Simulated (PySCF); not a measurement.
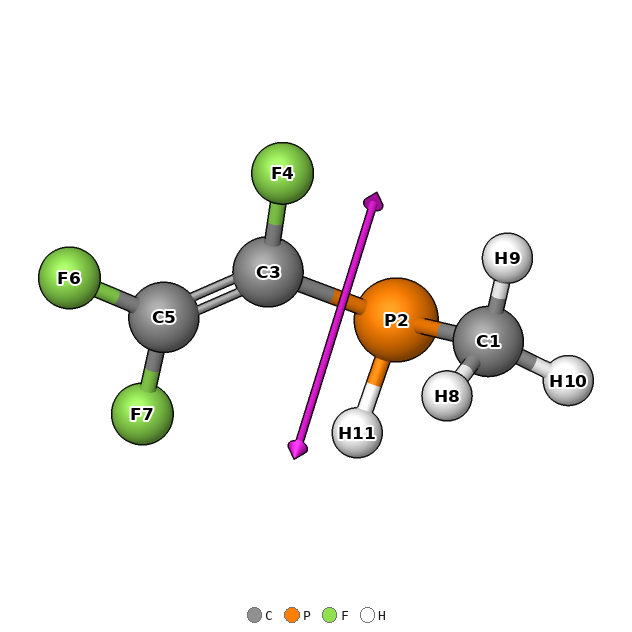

The double arrow shows the direction of the transition dipole to excited singlet state 7 (its length means nothing). The computed structure is the end point of a GFN2-xTB optimisation. No frequency run is at hand to confirm it as a minimum. Level of theory: TDDFT CAM-B3LYP/def2-SVPD, vertical, gas phase, core orbitals frozen in the response (PySCF 2.14.0).

> Give its energy, strength and character.

7.74 eV (160 nm), oscillator strength 0.062, mainly HOMO−1 → LUMO+1 (weight 0.52); transition dipole 1.45 D.

The geometry is semi-empirical. Around P such bond lengths and angles can be off by a tenth of an ångström or more and by several degrees, and values that hang on the shape move with them.

Cost: the TDDFT CAM-B3LYP/def2-SVPD run behind this (11 atoms in its input) took 68 s on one thread (processor not recorded).
